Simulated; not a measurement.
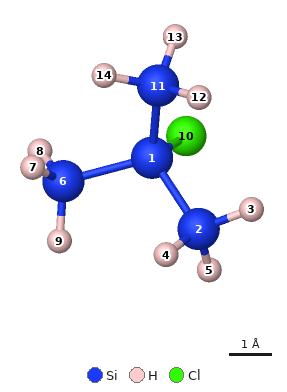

This is the input geometry for a relaxation of Si4H9Cl. Style: ball-and-stick. Shown at a tilt.

The run prepares the start of a later molecular dynamics calculation, from a guessed geometry.

Computed with RKS PBE0-D4/def2-SVP.

Input file:
```yaml
crystal:
  periodic: [false, false, false]
  atoms:
    - { symbol: Si, position_ang: [0.0, 0.0, 0.0] }
    - { symbol: Si, position_ang: [0.0, 0.0, 2.22] }
    - { symbol: H, position_ang: [-1.3148, -0.4067, 2.7074] }
    - { symbol: H, position_ang: [1.0096, -0.9353, 2.7074] }
    - { symbol: H, position_ang: [0.3052, 1.342, 2.7074] }
    - { symbol: Si, position_ang: [2.0935, 0.0, -0.7393] }
    - { symbol: H, position_ang: [2.5508, -1.3762, -0.9079] }
    - { symbol: H, position_ang: [2.1573, 0.6939, -2.0222] }
    - { symbol: H, position_ang: [2.951, 0.6823, 0.2255] }
    - { symbol: Cl, position_ang: [-1.0032, 1.7381, -0.7093] }
    - { symbol: Si, position_ang: [-1.0456, -1.8115, -0.7393] }
    - { symbol: H, position_ang: [-1.7029, -2.4846, 0.3772] }
    - { symbol: H, position_ang: [-2.0454, -1.4265, -1.7311] }
    - { symbol: H, position_ang: [-0.0777, -2.7173, -1.3511] }
basis:
  gaussian: { orbitals: def2-SVP }
hamiltonian:
  xc: pbe0
  dispersion: d4
relax:
  f_tol: 0.02
  max_steps: 40
```

Launched with:
```bash
dft run input.yaml --threads 4 --pin off --max-ram 5120MiB --backend cpu --events-out ev --progress --plain --runs-dir out
```

### What does the optimiser find from here?

H12 moves most after the best rigid fit: 1.16 Å. Largest moves by element: H 1.16 Å, Cl 0.32 Å, Si 0.26 Å. Some distances before and after: Si1–Si11 2.218 → 2.344 Å, Si11–H14 1.460 → 1.497 Å, Si11–H12 1.460 → 1.495 Å, Si1–Cl10 2.128 → 2.101 Å. Among the angles between lasting bonds that change: Si2–Si1–Cl10 109.5° → 107.2°, Si2–Si1–Si6 109.5° → 111.6°. Among other motions, groups turn about Si1–Si11 by about 50°, Si1–Si6 by about 30°. Over 14 geometry steps the energy falls by 54.1 kJ/mol. The largest force component goes from 1.6 to 0.015 eV/Å. The forces were under the threshold at step 11 (counted from 0), but the run went on from there.

History of the run:

| step | E − E(0), kJ/mol | largest force component, eV/Å |
| --- | --- | --- |
| 0 | 0.00 | 1.5604 |
| 1 | -42.68 | 0.4782 |
| 2 | -45.40 | 0.1076 |
| 3 | -47.62 | 0.0392 |
| 4 | -48.60 | 0.2062 |
| 5 | -49.42 | 0.2055 |
| 6 | -50.78 | 0.1733 |
| 7 | -51.42 | 0.2129 |
| 8 | -52.17 | 0.1942 |
| 9 | -52.98 | 0.1636 |
| 10 | -53.44 | 0.1685 |
| 11 | -53.91 | 0.0060 |
| 12 | -54.00 | 0.0198 |
| 13 | -54.03 | 0.0588 |
| 14 | -54.06 | 0.0151 |

The structure at the end:

```xyz
14

Si   -0.0075   -0.0297    0.0701
Si    0.1002   -0.1555    2.4079
H    -1.2799   -0.2338    2.9749
H     0.8648   -1.3801    2.8014
H     0.7933    1.0522    2.9491
Si    2.1210    0.2089   -0.8811
H     2.9461   -0.9926   -0.5437
H     2.0079    0.3272   -2.3661
H     2.7825    1.4310   -0.3329
Cl   -1.1012    1.6991   -0.4104
Si   -1.1568   -1.8593   -0.8385
H    -2.5248   -1.9457   -0.2422
H    -1.2671   -1.7112   -2.3217
H    -0.4005   -3.1124   -0.5221
```

The end point in the same view:

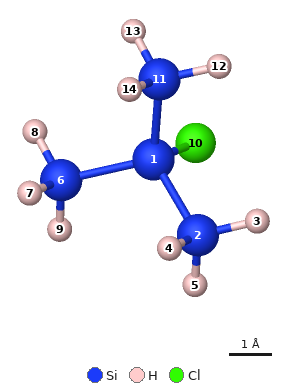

Time and hardware: the PBE0-D4/def2-SVP relaxation behind this (14 atoms in its input) took 35 s of wall time on 4 threads of Arm Neoverse V2, with a peak memory of 0.38 GiB. The host was shared, so the time is rough. The program was a development build.
